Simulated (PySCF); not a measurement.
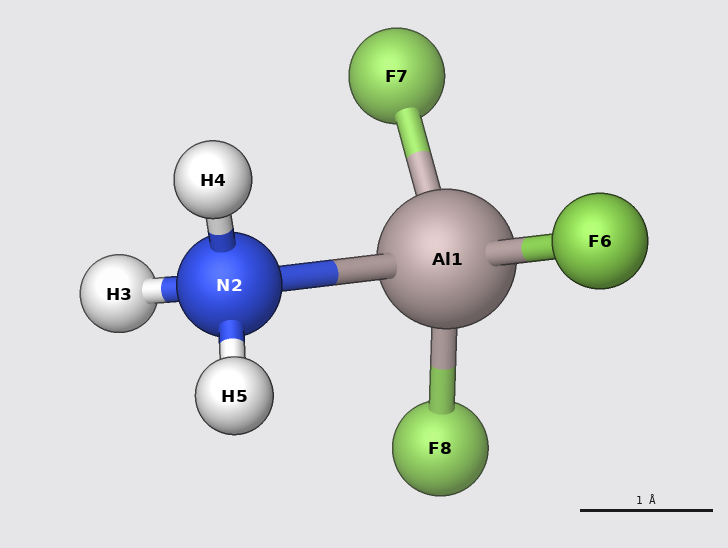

The atoms are numbered. Computed geometry: PBE0-D3(BJ)/def2-SVP optimisation. No frequency run is at hand to confirm it as a minimum.

Which atoms are bonded, and how long are the bonds?

| bond | length (Å) |
| --- | --- |
| Al1–N2 | 2.003 |
| Al1–F6 | 1.667 |
| Al1–F7 | 1.667 |
| Al1–F8 | 1.668 |
| N2–H3 | 1.022 |
| N2–H4 | 1.022 |
| N2–H5 | 1.022 |

Timing: the PBE0-D3(BJ)/def2-SVP geometry optimisation behind this (8 atoms in its input) took 9.1 s on one thread (processor not recorded).
